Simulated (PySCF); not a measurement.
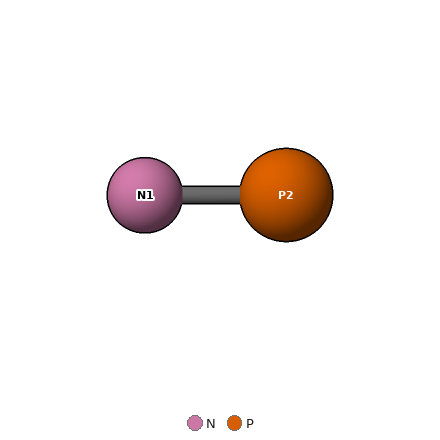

PN. Vertical core-electron binding energies by ΔSCF (B3LYP, pcX-2 on the ionised atom, pcseg-1 elsewhere, spin-free X2C; PySCF 2.14.0, at a PBE0-D3(BJ)/def2-SVP geometry (no frequency check)), gas phase, against the vacuum level. One atom of each kind was ionised; within a panel, areas follow the number of like atoms and 2j + 1 (2p levels are split by first-order spin-orbit coupling, an approximation), each panel is scaled alone, Gaussians of 0.8 eV full width. Only the regions named are shown.

Question: Predict the P 2p and P 1s photoelectron lines.

Answer:
| level | atoms | binding energy (eV) |
| --- | --- | --- |
| P 2p1/2 | P2 | 139.6 |
| P 2p3/2 | P2 | 138.7 |
| P 1s | P2 | 2150.7 |

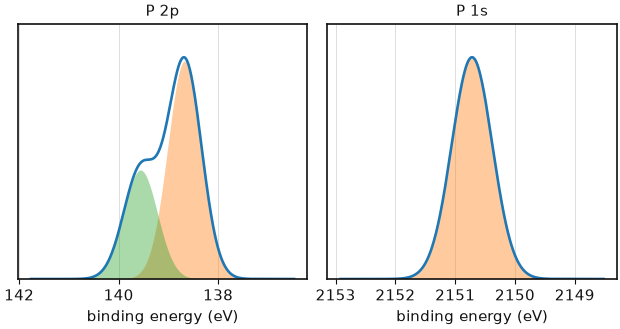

Timing: the PySCF run behind this (2 atoms in its input) took 3.7 s of wall time on one thread of Arm Neoverse N1, with a peak memory of 0.28 GiB. The host was shared, so the time is rough.
